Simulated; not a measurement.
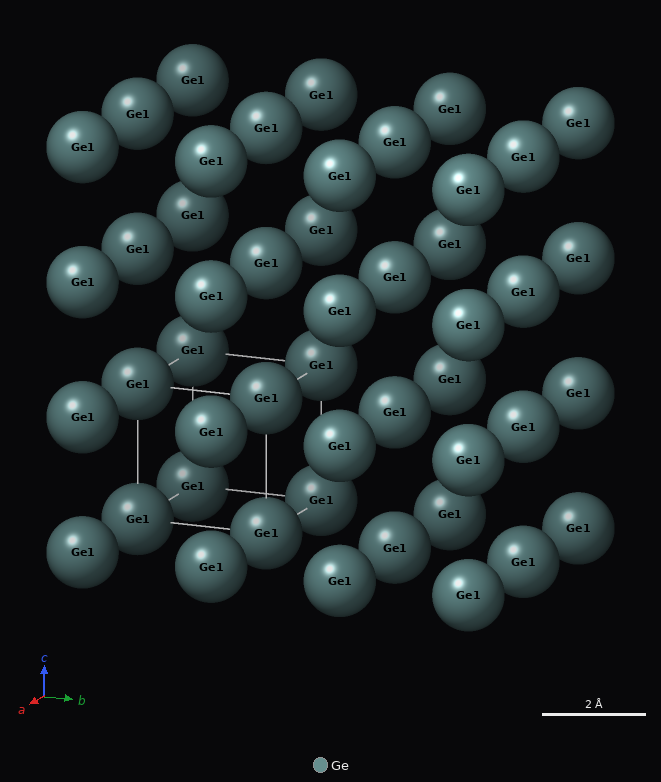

Fig. 1: The structure as given in the input (spheres-only view of the cell of the calculation, repeated 2 × 3 × 3, seen slightly off an axis; atoms are numbered from 1 in the order of the input). An atom can appear more than once, as a periodic image.

# Geometry relaxation of Ge

- system: Ge (1 atom in the cell)
- method: DFT, LDA, PAW with the program's default frozen-core files, scalar-relativistic, no spin polarisation

The structure was built on a prototype by a generator; it need not be a known phase. It belongs to a series of runs on one base structure; here: cell relaxed at zero pressure. Figures and captions count atoms from 1; the log counts them from 0 in places.

### Input file
```yaml
crystal:
  lattice:
    - [2.7377415812, 0.0, 0.0]
    - [0.0, 2.7377415812, 0.0]
    - [0.0, 0.0, 2.7377415812]
  atoms:
    - { symbol: Ge, position: [0.0, 0.0, 0.0] }
kpoints:
  mp_grid: { grid: [15, 15, 15] }
scf:
  occupations: { method: fermi_dirac, width: 0.08 }
hamiltonian:
  xc: lda
  pseudopotentials: { kind: paw }
output:
  forces: true
  stress: true
relax:
  f_tol: 0.005
  max_steps: 40
  cell: {}
```

Hardware: 1 thread of Arm Neoverse V2, 112 GiB of memory available, shared host.

Run as:
```bash
dft run input.yaml --threads 1 --pin off --max-ram 2048MiB --backend cpu --events-out ev --progress --plain --runs-dir out
```

### The program's output
```
Engine: dft, aarch64-unknown-linux-gnu
Pseudopotentials: kind: paw
Pseudopotential: Ge, paw, valence charge 14, recommended cutoff 420 eV (normal), Ge.paw
Functional definition: SPW92
  exchange = slater_x
  correlation = pw_c
Crystal: 1 atoms, lattice volume = 20.520 Å³
Basis set: ecut = 420 eV, 389 PW (Γ)
Bands: 11, of which v1, the nominal top of the filled ones, is band 7 counted from 1 (6 counted from 0)
Symmetry: 48 space group operations
Space group: Pm-3m (ITA 221), of the structure as read, at distance tolerance 2.7e-5 Å
k-points: 120 of 3375
Non-local potential: Ge, projectors of the file, l = 0: 2, l = 1: 2, l = 2: 3, l = 3: 1
PAW form: soft (Blöchl's): semilocal exchange-correlation on the pseudo side does not see the compensation charge
PAW frozen core: Ge, regenerated for the run's functional, and the local potential with it (the file was generated under x = pbe(κ = 0.804, μ = 0.2195149727645171), c = pbe(β = 0.06672455060314922))
PAW one-centre angular grid: Ge, 590 points (default); XC on 64 Gauss nodes
Initial density: superposition of atomic densities (neutral atoms: chi_scale 0, normalization atom), corrected by the library's trained network
Initial wavefunctions: pseudopotential atomic-orbital guess
Functional: x = slater, c = lda
SCF iter   1: F=—  HF=-4215.479026 eV  |F-HF|=—  |Δ(HF+E_count)|=         —  Δρ=5.24e-3  dr2=2.33e-3  ethr=1.77e-3  ⟨swp⟩=5.2  Hψ=7683  notcnv=0
preconditioner: auto → none  [metal: Δε(μ)=0.027 eV  Ē_g=27.015 eV  σ=0.080 eV  W_gap=0.08  n_scr=6 (ndim 8)  ℏωp=30.7 eV  f_vac=0.000  D(μ)=0.63/eV (n_scr^D=6)  sad-step TF]
SCF iter   2: F=—  HF=-4215.478125 eV  |F-HF|=—  |Δ(HF+E_count)|=   9.01e-4  Δρ=2.97e-3  dr2=9.14e-4  ethr=1.66e-5  ⟨swp⟩=1.2  Hψ=2394  notcnv=0
SCF iter   3: F=—  HF=-4215.477879 eV  |F-HF|=—  |Δ(HF+E_count)|=   2.46e-4  Δρ=3.93e-4  dr2=1.19e-5  ethr=6.53e-6  ⟨swp⟩=1.9  Hψ=1515  notcnv=0
SCF iter   4: F=—  HF=-4215.477865 eV  |F-HF|=—  |Δ(HF+E_count)|=   1.42e-5  Δρ=1.10e-4  dr2=1.24e-6  ethr=8.52e-8  ⟨swp⟩=2.0  Hψ=2144  notcnv=0
iter 5 did not close the SCF: its close was put off for the readings that it lacked (scf_convergence_deferred on its scf_iter line)
SCF iter   5: F=-4215.477863 eV  HF=-4215.477863 eV  |F-HF|=1.32e-7  |Δ(HF+E_count)|=   1.41e-6  Δρ=2.47e-5  dr2=6.46e-8  ethr=8.89e-9  ⟨swp⟩=2.0  Hψ=2144  notcnv=0
SCF iter   6: F=-4215.477863 eV  HF=-4215.477863 eV  |F-HF|=4.23e-8  |Δ(HF+E_count)|=   3.73e-8  Δρ=1.36e-5  dr2=1.89e-8  ethr=4.61e-10  ⟨swp⟩=1.8  Hψ=4233  notcnv=0
SCF 1 converged in 6 iterations: F = -4215.477863 eV  dr2 = 1.89e-8
  greatest PAW one-centre occupation: 0.998 electrons in one spin orbital (limit 2), on the Ge atom at site 0 (counted from 0), in its partial waves of l = 2
relax step   1: F+E_penalty+E_count = -4215.47786315 eV  Δ(F+E_penalty+E_count) = +0.000e0 eV  max|allowed force component| = 0.000e0 eV/Å  Δτ_max = 0.0000 Å  P = -6.725 GPa  Ω = 20.520 Å³  (6 SCF iters, dr2 threshold 1.00e-7 eV, accepted)
Crystal: 1 atoms, lattice volume = 18.086 Å³
Basis set: ecut = 420 eV, 365 PW (Γ)
Initial density: handed on by an earlier stage of this run
Initial wavefunctions: those handed on with the density
iter 1 solved again at ethr=1.34e-5 eV; its pass at ethr=3.10e-3 eV (dr2=1.88e-3 eV) is discarded
SCF iter   1: F=—  HF=-4215.523389 eV  |F-HF|=—  |Δ(HF+E_count)|=         —  Δρ=3.91e-3  dr2=1.89e-3  ethr=1.34e-5  ⟨swp⟩=1.0  Hψ=10345  notcnv=0
preconditioner: auto → none  [metal: Δε(μ)=0.021 eV  Ē_g=27.779 eV  σ=0.080 eV  W_gap=0.07  n_scr=6 (ndim 8)  ℏωp=32.7 eV  f_vac=0.000  D(μ)=0.56/eV (n_scr^D=0)]
SCF iter   2: F=—  HF=-4215.523532 eV  |F-HF|=—  |Δ(HF+E_count)|=   1.43e-4  Δρ=1.99e-3  dr2=4.48e-4  ethr=1.34e-5  ⟨swp⟩=1.0  Hψ=1320  notcnv=0
SCF iter   3: F=—  HF=-4215.523621 eV  |F-HF|=—  |Δ(HF+E_count)|=   8.86e-5  Δρ=9.43e-5  dr2=1.51e-6  ethr=3.20e-6  ⟨swp⟩=1.0  Hψ=1321  notcnv=0
SCF iter   4: F=—  HF=-4215.523616 eV  |F-HF|=—  |Δ(HF+E_count)|=   4.17e-6  Δρ=7.46e-5  dr2=3.34e-7  ethr=7.14e-10  ⟨swp⟩=4.4  Hψ=4374  notcnv=0
SCF iter   5: F=-4215.523616 eV  HF=-4215.523616 eV  |F-HF|=2.47e-10  |Δ(HF+E_count)|=   5.36e-8  Δρ=3.50e-6  dr2=8.45e-10  ethr=7.14e-10  ⟨swp⟩=3.1  Hψ=3482  notcnv=0
SCF 2 converged in 5 iterations: F = -4215.523616 eV  dr2 = 8.45e-10
relax step   2: F+E_penalty+E_count = -4215.52361631 eV  Δ(F+E_penalty+E_count) = -4.575e-2 eV  max|allowed force component| = 0.000e0 eV/Å  Δτ_max = 0.0000 Å  P = +1.802 GPa  Ω = 18.086 Å³  energy of the carried Pulay correction = +4.085e-4 eV  (5 SCF iters, dr2 threshold 1.00e-7 eV, accepted)
Crystal: 1 atoms, lattice volume = 18.551 Å³
iter 1 solved again at ethr=6.49e-7 eV; its pass at ethr=3.10e-3 eV (dr2=9.09e-5 eV) is discarded
SCF iter   1: F=—  HF=-4215.525550 eV  |F-HF|=—  |Δ(HF+E_count)|=         —  Δρ=8.37e-4  dr2=9.16e-5  ethr=6.49e-7  ⟨swp⟩=2.0  Hψ=10218  notcnv=0
preconditioner: auto → none  [metal: Δε(μ)=0.024 eV  Ē_g=27.647 eV  σ=0.080 eV  W_gap=0.08  n_scr=6 (ndim 8)  ℏωp=32.3 eV  f_vac=0.000  D(μ)=0.58/eV (n_scr^D=6)]
SCF iter   2: F=—  HF=-4215.525558 eV  |F-HF|=—  |Δ(HF+E_count)|=   8.08e-6  Δρ=4.26e-4  dr2=2.20e-5  ethr=6.49e-7  ⟨swp⟩=1.0  Hψ=1320  notcnv=0
SCF iter   3: F=—  HF=-4215.525563 eV  |F-HF|=—  |Δ(HF+E_count)|=   4.45e-6  Δρ=1.94e-5  dr2=6.70e-8  ethr=7.14e-10  ⟨swp⟩=4.0  Hψ=4981  notcnv=0
SCF iter   4: F=-4215.525563 eV  HF=-4215.525563 eV  |F-HF|=6.63e-9  |Δ(HF+E_count)|=   1.56e-7  Δρ=1.44e-5  dr2=1.32e-8  ethr=4.78e-10  ⟨swp⟩=4.0  Hψ=4236  notcnv=0
SCF 3 converged in 4 iterations: F = -4215.525563 eV  dr2 = 1.32e-8
relax step   3: F+E_penalty+E_count = -4215.52556258 eV  Δ(F+E_penalty+E_count) = -1.946e-3 eV  max|allowed force component| = 0.000e0 eV/Å  Δτ_max = 0.0000 Å  P = -0.352 GPa  Ω = 18.551 Å³  energy of the carried Pulay correction = +3.266e-4 eV  (4 SCF iters, dr2 threshold 1.00e-7 eV, accepted)
Crystal: 1 atoms, lattice volume = 18.473 Å³
iter 1 solved again at ethr=1.71e-8 eV; its pass at ethr=3.10e-3 eV (dr2=2.40e-6 eV) is discarded
SCF iter   1: F=—  HF=-4215.525665 eV  |F-HF|=—  |Δ(HF+E_count)|=         —  Δρ=1.37e-4  dr2=2.51e-6  ethr=1.71e-8  ⟨swp⟩=2.0  Hψ=9681  notcnv=0
preconditioner: auto → none  [metal: Δε(μ)=0.026 eV  Ē_g=27.670 eV  σ=0.080 eV  W_gap=0.08  n_scr=6 (ndim 8)  ℏωp=32.3 eV  f_vac=0.000  D(μ)=0.58/eV (n_scr^D=6)]
SCF iter   2: F=—  HF=-4215.525665 eV  |F-HF|=—  |Δ(HF+E_count)|=   1.14e-7  Δρ=6.88e-5  dr2=5.90e-7  ethr=1.71e-8  ⟨swp⟩=1.0  Hψ=1320  notcnv=0
SCF iter   3: F=-4215.525665 eV  HF=-4215.525665 eV  |F-HF|=2.91e-8  |Δ(HF+E_count)|=   9.71e-8  Δρ=6.63e-6  dr2=6.34e-9  ethr=7.14e-10  ⟨swp⟩=2.5  Hψ=4783  notcnv=0
SCF 4 converged in 3 iterations: F = -4215.525665 eV  dr2 = 6.34e-9
relax step   4: F+E_penalty+E_count = -4215.52566500 eV  Δ(F+E_penalty+E_count) = -1.024e-4 eV  max|allowed force component| = 0.000e0 eV/Å  Δτ_max = 0.0000 Å  P = -0.013 GPa  Ω = 18.473 Å³  energy of the carried Pulay correction = +3.401e-4 eV  (3 SCF iters, dr2 threshold 1.00e-7 eV, accepted)
Initial wavefunctions: pseudopotential atomic-orbital guess (no wavefunctions were taken with the density)
iter 1 solved again at ethr=2.81e-8 eV; its pass at ethr=3.10e-3 eV (dr2=3.93e-6 eV) is discarded
SCF iter   1: F=—  HF=-4215.525213 eV  |F-HF|=—  |Δ(HF+E_count)|=         —  Δρ=6.70e-5  dr2=2.32e-7  ethr=2.81e-8  ⟨swp⟩=2.9  Hψ=10751  notcnv=0
preconditioner: auto → none  [metal: Δε(μ)=0.026 eV  Ē_g=27.671 eV  σ=0.080 eV  W_gap=0.08  n_scr=6 (ndim 8)  ℏωp=32.3 eV  f_vac=0.000  D(μ)=0.58/eV (n_scr^D=6)]
SCF iter   2: F=—  HF=-4215.525211 eV  |F-HF|=—  |Δ(HF+E_count)|=   1.23e-6  Δρ=6.26e-5  dr2=3.15e-7  ethr=1.66e-9  ⟨swp⟩=2.0  Hψ=2154  notcnv=0
SCF iter   3: F=—  HF=-4215.525211 eV  |F-HF|=—  |Δ(HF+E_count)|=   4.99e-9  Δρ=1.06e-5  dr2=5.22e-9  ethr=1.66e-9  ⟨swp⟩=2.7  Hψ=2107  notcnv=0
SCF iter   4: F=—  HF=-4215.525211 eV  |F-HF|=—  |Δ(HF+E_count)|=   9.41e-9  Δρ=1.90e-6  dr2=3.10e-10  ethr=3.73e-11  ⟨swp⟩=2.0  Hψ=2141  notcnv=0
SCF iter   5: F=-4215.525211 eV  HF=-4215.525211 eV  |F-HF|=9.09e-13  |Δ(HF+E_count)|=  7.28e-11  Δρ=5.55e-8  dr2=3.35e-13  ethr=1.00e-12  ⟨swp⟩=3.7  Hψ=5139  notcnv=0
SCF 5 converged in 5 iterations: F = -4215.525211 eV  dr2 = 3.35e-13
relax step   5: F+E_penalty+E_count = -4215.52521127 eV  Δ(F+E_penalty+E_count) = +4.537e-4 eV  max|allowed force component| = 0.000e0 eV/Å  Δτ_max = 0.0000 Å  P = +0.004 GPa  Ω = 18.473 Å³  stress off target by 4.45e-3 GPa  SCF on the basis re-selected at this cell (its energy is not comparable with the rows above)  (5 SCF iters)
```

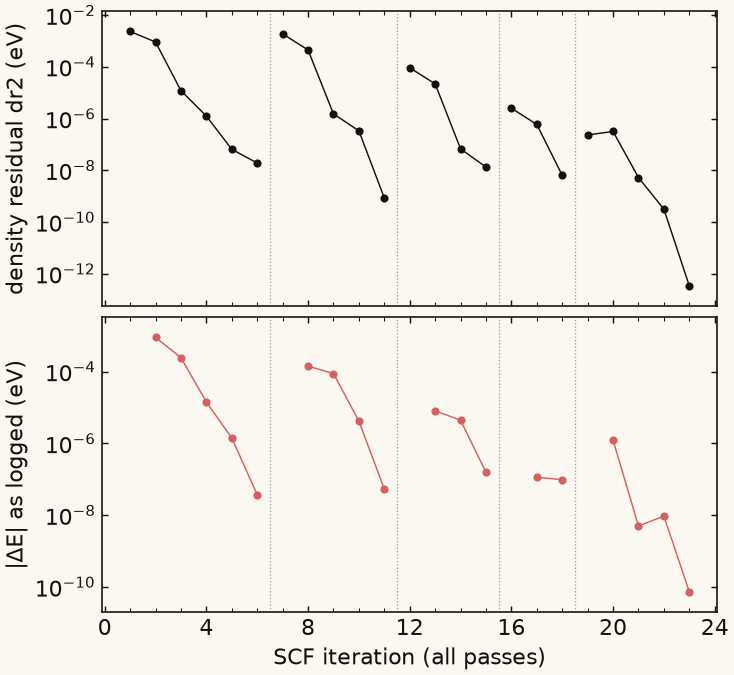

Fig. 2: Convergence of the self-consistent field: density residual dr2 and size of the energy change against the SCF iteration. The dotted lines part the SCF passes of the relaxation: geometry steps, rejected trials and re-solves on a re-selected basis. The 5 passes take 3 to 6 iterations each, 23 in all.

```
basis re-selected at this cell: Δ(F+E_penalty+E_count) = +4.537e-4 eV, ΔP = +0.018 GPa vs the last step (what re-selecting the basis moved, of the pressure what is left beyond the Pulay correction that the steps carried, after the strain that the cell walked since its last selection, with what the two solves' SCF thresholds leave and, on support functions, any second-order correction that the steps lacked; it is no measure of the basis error at this ecutwfc). The dense FFT grid was sized anew with the basis: this SCF ran on 18×18×18 points, the steps before it on 20×20×20, so part of this shift can come from that change (see relax.cell in the input reference). This SCF's stress stands 4.45e-3 GPa from its target on what of the cell is left free (relax.cell.stress_tol is 5.00e-2 GPa) and its largest allowed force component is 0.00e0 eV/Å (relax.f_tol is 5.00e-3 eV/Å): within both
SCF converged after 5 iterations
Free energy (F): -4215.525211 eV
Harris-Foulkes:  -4215.525211 eV  (|F-HF|=9.09e-13)
Internal energy: -4215.513714 eV  (E = F + TS)
E sigma→0 (E₀):  -4215.519462 eV
Entropy (-TS):   -0.011498 eV (-11.498 meV/atom)
Fermi energy:    10.742069 eV
--- Per-component energies (eV) ---
  E_band       = -116.835202
  E_kinetic    = 112.066110
  E_local      = -2169.612029  (includes V_loc(G=0)·N_el)
  E_nonlocal   = 419.797242
  E_hartree    = 950.027167
  E_xc         = -75.732898
  E_vxc        = -65.753826  (∫ρ·V_xc dr)
  E_paw        = -1939.355763  (= ΣΔE_a)
  E_vpaw       = -313.387197  (= ΣTr[D̂ρ^β])
  E_aug_tail   = 0.000169  (compensation charges beyond the density's cutoff)
  E_ewald      = -1514.612037
  E_core_change = 1.908326  (= ΣΔE_core)
  E_smearing   = -0.011498  (= −TS)
  E_closure    = -0.000000  (closes the sum)
  Σ components = -4215.525211   (vs F -4215.525211, Δ=0.00e0)
--- Forces (eV/Å), atoms counted from 1 ---
  atom   1  Ge    -0.00000000     0.00000000    -0.00000000
  max |Σ_I F_I| component: 8.22e-32 eV/Å
--- Stress (GPa, compression-positive) ---
        0.004446      -0.000000       0.000000
       -0.000000       0.004446      -0.000000
        0.000000      -0.000000       0.004446
  P = ⅓ Tr σ = 0.0044 GPa (0.044 kbar)
--- Relaxed structure (4 steps of the walk, 4 accepted, 1 SCFs on fresh bases) ---
  F+E_penalty+E_count = -4215.52521127 eV   max|allowed force component| = 0.000e0 eV/Å   (the final SCF, on the basis selected at the relaxed cell)
  cell:  # Å, volume = 18.4733 Å³
    - [2.6435123503900573, -2.5679065925163143e-34, -1.0271626370065257e-33]
    - [-2.5679065925163143e-34, 2.6435123503900573, 0.0]
    - [-1.0271626370065257e-33, 0.0, 2.6435123503900573]
  atoms:
    - { symbol: Ge, position: [0.0, 0.0, 0.0] }
```

### Trajectory as extended XYZ (Å, eV, eV/Å), 5 frames, from step=1 to step=5
```
1
Lattice="2.7377 0.0000 0.0000 0.0000 2.7377 0.0000 0.0000 0.0000 2.7377" Properties=species:S:1:pos:R:3:forces:R:3 step=1 energy=-4215.47786 pressure_GPa=-6.72
Ge    0.0000    0.0000    0.0000    0.0000   0.0000   0.0000
1
Lattice="2.6249 0.0000 0.0000 0.0000 2.6249 0.0000 0.0000 0.0000 2.6249" Properties=species:S:1:pos:R:3:forces:R:3 step=2 energy=-4215.52362 pressure_GPa=1.80
Ge    0.0000    0.0000    0.0000    0.0000   0.0000   0.0000
1
Lattice="2.6472 0.0000 0.0000 0.0000 2.6472 0.0000 0.0000 0.0000 2.6472" Properties=species:S:1:pos:R:3:forces:R:3 step=3 energy=-4215.52556 pressure_GPa=-0.35
Ge    0.0000    0.0000    0.0000    0.0000   0.0000   0.0000
1
Lattice="2.6435 0.0000 0.0000 0.0000 2.6435 0.0000 0.0000 0.0000 2.6435" Properties=species:S:1:pos:R:3:forces:R:3 step=4 energy=-4215.52567 pressure_GPa=-0.01
Ge    0.0000    0.0000    0.0000    0.0000   0.0000   0.0000
1
Lattice="2.6435 0.0000 0.0000 0.0000 2.6435 0.0000 0.0000 0.0000 2.6435" Properties=species:S:1:pos:R:3:forces:R:3 step=5 energy=-4215.52521 pressure_GPa=0.00
Ge    0.0000    0.0000    0.0000    0.0000   0.0000   0.0000
```

### Summary

| quantity | value |
| --- | --- |
| outcome | converged |
| space group (tolerance 0.01 Å) | Pm-3m (221) |
| electrons treated | 14 |
| free energy | −4215.5252 eV |
| Fermi energy | 10.742 eV |
| pressure | 0.00 GPa |
| final volume | 18.47 Å³ |
| largest force (length of the vector) at the end | under 0.001 eV/Å |
| final cell | a = 2.644 Å, b = 2.644 Å, c = 2.644 Å, α = 90.00°, β = 90.00°, γ = 90.00° |
| wall time | 5.6 s |
| peak memory | 0.29 GiB |
